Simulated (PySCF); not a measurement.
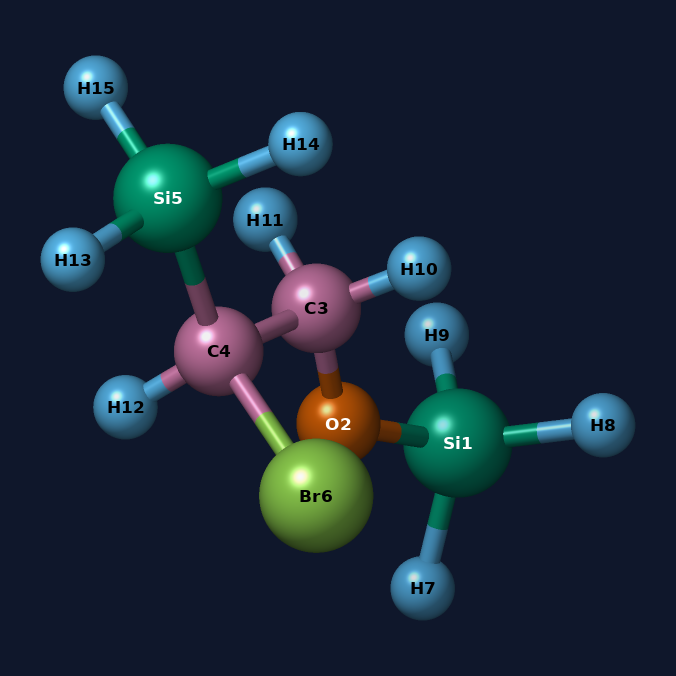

The computed structure is the end point of a GFN2-xTB optimisation. No frequency run is at hand to confirm it as a minimum. Electric field gradients from the ground-state density, B3LYP/pcJ-1 (pcSseg-1 on Br) (PySCF 2.14.0), non-relativistic apart from any core potentials.

Give the largest field-gradient component, the quadrupole coupling constant and the asymmetry for 17O at O2 (Q = −25.6 mb), 79Br at Br6 (Q = 313 mb), 2H at H7 (Q = 2.86 mb), 2H at H8 (Q = 2.86 mb), 2H at H9 (Q = 2.86 mb), 2H at H10 (Q = 2.86 mb).

```
atom  V_zz (a.u.)  e²qQ/h (MHz)     η
  O2        1.708        −10.27  0.38
 Br6        7.828         575.7  0.01
  H7        0.167         0.112  0.01
  H8        0.154         0.104  0.04
  H9        0.153         0.103  0.04
 H10        0.272         0.183  0.09
```

The geometry is semi-empirical. Around Br, Si such bond lengths and angles can be off by a tenth of an ångström or more and by several degrees, and values that hang on the shape move with them.

The PySCF run behind this (15 atoms in its input) took 3 min of wall time on one thread of Arm Neoverse N1, with a peak memory of 1.1 GiB. The host was shared with other jobs, which can slow a run.
